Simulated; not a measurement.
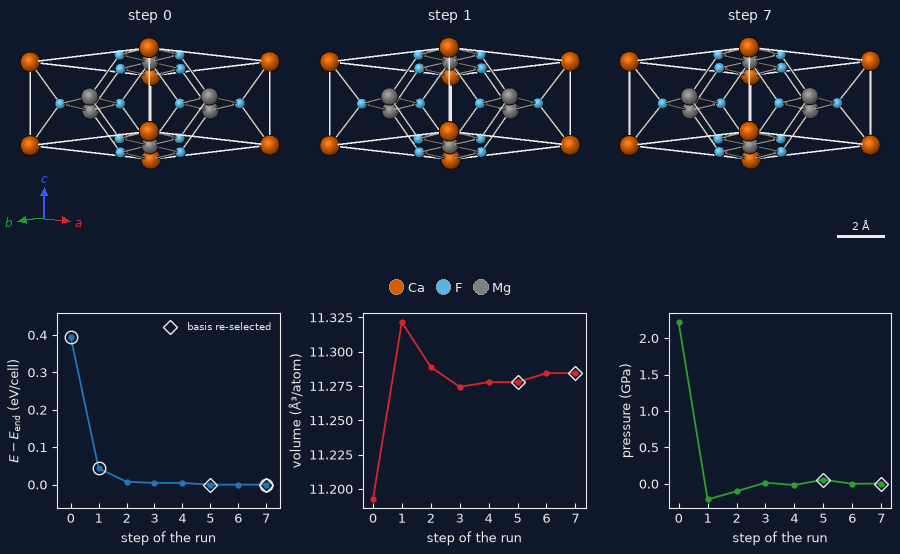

Frames of a relaxation of a crystal of CaMg3F8 (built on the fluorite host type), marked on the history of the run. The picture is a ball-and-stick view of the cell of the calculation, seen from a free direction.

The calculation used an electronic-structure code, DFT, PBE, plane waves, PAW. (plane-wave cutoff 420 eV; k-point mesh 4 × 4 × 6; occupations fermi dirac; smearing width 0.02 eV; no spin polarisation; cell and atoms relaxed; force threshold 0.005 eV/Å)

### What happens along the run?

The energy falls by 0.395 eV per cell of the calculation in 5 accepted moves (7 points after the start). Largest force component: 1.3 eV/Å at the start, 0.0008 eV/Å at the end. The pressure goes from 2.22 to 0.00 GPa. At 2 points the geometry stayed and the basis and grid were re-selected for the new cell (energy shift of 4.8 meV per cell of the calculation at most each time). The largest moves relative to the cell, 0.13 Å, are those of F atoms. Mg and Ca stay in place. The volume changes by +0.8 %, with a = b 6.272 → 6.289 Å (+0.3 %), c 3.621 → 3.643 Å (+0.6 %), γ 109.5° → 110.0°. Near-neighbour distances that change, for instance: Ca–F 2.218 → 2.310 Å, F–Mg 2.218 → 2.142 Å, F–Mg 2.218 → 2.169 Å, F–Mg 2.218 → 2.240 Å. Among the angles between lasting bonds that change: Ca–F–Ca 109.5° → 104.1°, Mg–F–Mg 109.5° → 114.7°, Mg–F–Mg 109.5° → 112.2°. The space group stays Cmmm (No. 65). From step 0 to 1: F atoms move most (0.09 Å), volume +1.2 %, energy −0.351 eV per cell of the calculation. From step 1 to 7: F atoms move most (0.04 Å), volume −0.3 %, energy −43.5 meV per cell of the calculation.

```tsv
step	E − E(0), meV/atom	largest force component, eV/Å	pressure, GPa	volume, Å³/atom	note
0	0.00	1.3289	2.22	11.192	
1	-29.28	0.3218	-0.21	11.322	
2	-32.25	0.0889	-0.10	11.289	
3	-32.51	0.0133	0.02	11.274	
4	-32.51	0.0025	-0.02	11.278	
5	-32.91	0.0025	0.06	11.278	same geometry, new basis
6	-32.89	0.0009	0.00	11.284	
7	-32.90	0.0008	0.00	11.284	same geometry, new basis
```

Time and hardware: the PBE relaxation behind this (12 atoms in its input) took 13 s on one NVIDIA H100 GPU, with 2 threads of AMD EPYC 7R13 (Zen 3). The machine was shared, so the time is rough. The program was a development build.
